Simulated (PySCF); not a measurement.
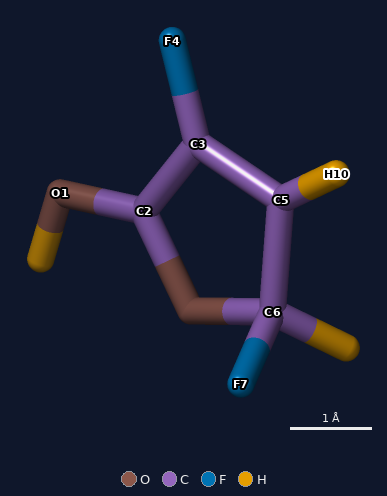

**Figure 1.** The input geometry (stick view, seen at a tilt; atoms are numbered from 1 in the order of the input). Bond lengths as drawn: C–C 1.38 to 1.48 Å, C–F 1.33 to 1.39 Å, C–H 1.07 to 1.10 Å, C–O 1.33 to 1.40 Å and H–O 0.97 Å.

# C4H3F2O2: EPR calculation

C4H3F2O2, multiplicity 2, computed with UKS B3LYP, pcH-1 on C F H O, non-relativistic, mean-field spin-orbit, GIAO (PySCF 2.14.0).

It belongs to a series of runs on one base structure; here: H added to aryl C.

Input:
```
{"job": {"kind": "epr", "basis": "pcH-1"}, "charge": 0, "multiplicity": 2}
O      2.322213     0.370071    -0.385656
C      1.036754     0.187908    -0.115995
C      0.176046     0.876868     0.728433
F      0.531541     1.922079     1.473307
C     -1.070651     0.287138     0.682831
C     -0.970880    -0.795696    -0.328130
F     -1.713659    -0.508486    -1.472025
O      0.377736    -0.856554    -0.706799
H      2.605503    -0.268290    -1.054711
H     -1.969699     0.580777     1.176127
H     -1.319478    -1.793145    -0.023346
```

The first line tells a small driver script what to run in PySCF; the rest is the geometry in Å.

Run on 1 CPU thread, shared host.

Run as:
```bash
OMP_NUM_THREADS=1 python <driver script> task.json out
```

Log:
```
UKS, coarse grid
  cycle   1  E = -504.13221104  |g| = 7.25e-01
  cycle   2  E = -503.88361879  |g| = 1.15e+00
  cycle   3  E = -504.30272511  |g| = 8.24e-02
  cycle   4  E = -504.30517211  |g| = 4.19e-02
  cycle   5  E = -504.30588987  |g| = 1.38e-02
  cycle   6  E = -504.30597727  |g| = 5.91e-03
  cycle   7  E = -504.30600402  |g| = 2.71e-03
  cycle   8  E = -504.30601229  |g| = 1.46e-03
  cycle   9  E = -504.30601329  |g| = 3.59e-04
UKS, final grid
  cycle   1  E = -504.30597758  |g| = 5.16e-04
  cycle   2  E = -504.30597747  |g| = 8.04e-04
  cycle   3  E = -504.30597767  |g| = 6.20e-05
  cycle   4  E = -504.30597767  |g| = 1.67e-05
E = -504.30597767 Eh   <S^2> = 0.7642 (exact 0.7500)
g shifts (ppm)      1          2          3
  rmc          -206       -206       -206
  gc             13         55         52
  oz_so        -494        570       1703
  total        -688        419       1548
hyperfine (MHz)  atom isotope    a_iso     a_fc   dipolar eigenvalues
    0   17O     -13.42     -13.42    -41.68     19.75     21.93
    1   13C      45.73      45.73    -48.29    -47.03     95.32
    2   13C     -42.27     -42.27    -11.85      5.73      6.12
    3   19F     -15.64     -15.64    -25.57      5.22     20.35
    4   13C      45.21      45.21    -44.70    -43.09     87.79
    5   13C      -5.96      -5.96     -1.61     -0.55      2.16
    6   19F     330.84     330.84    -79.60    -77.99    157.58
    7   17O      -7.05      -7.05    -20.75      9.23     11.52
    8    1H      -7.69      -7.69     -8.16     -5.76     13.92
    9    1H     -38.02     -38.02    -22.21     -0.26     22.48
   10    1H      44.75      44.75     -2.93     -1.42      4.35
```

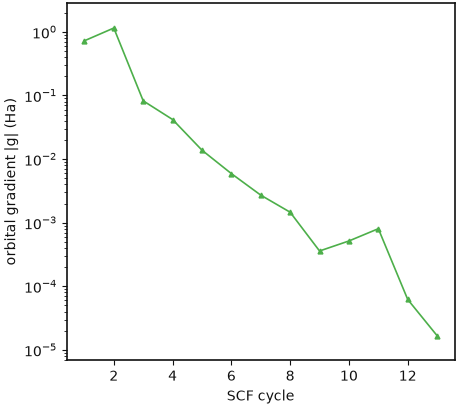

**Figure 2.** Convergence of the self-consistent field: orbital gradient |g| against the SCF cycle. All cycles printed in the log are drawn one after another.

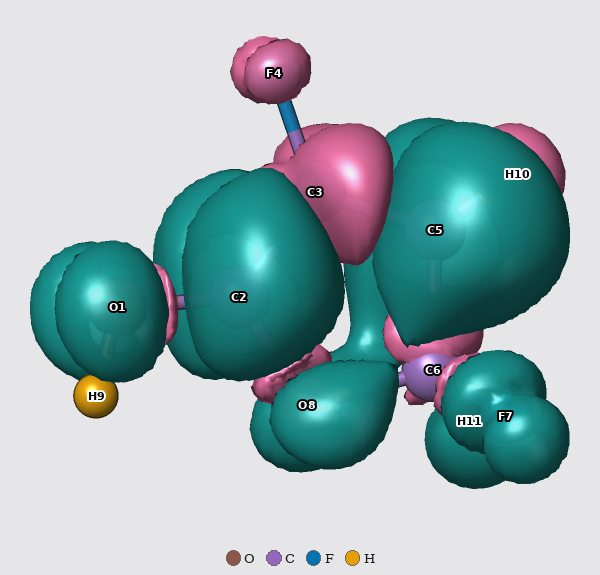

**Figure 3.** Isosurfaces of the spin density at +0.006 (teal) and −0.006 e/Å³ (pink), seen at a tilt. The unpaired spin (1 electron) lies mostly on C5 (about 0.4), C2 (about 0.3) and O1 (about 0.1), in electrons by Hirshfeld's partition.

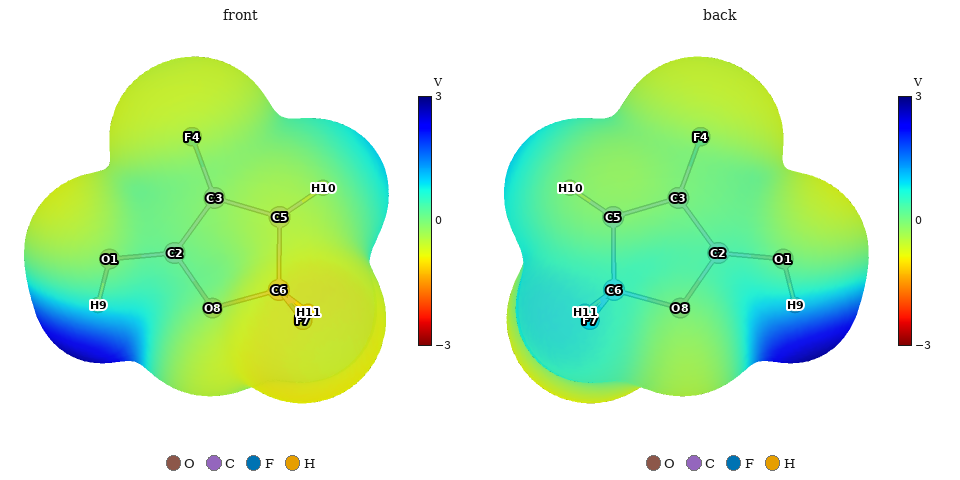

**Figure 4.** The electrostatic potential painted on the density surface at 0.001 e/bohr³, seen face on and from behind; the colour scale runs from red (negative) to blue (positive).

Results in brief:

```tsv
quantity	value
outcome	converged
total energy	−504.305978 hartree
⟨S²⟩	0.764
isotropic g	2.0027
wall time	29 s
peak memory	0.89 GiB
```

Hardware used: one thread of Intel Xeon 6975P-C. The machine was shared with other jobs.
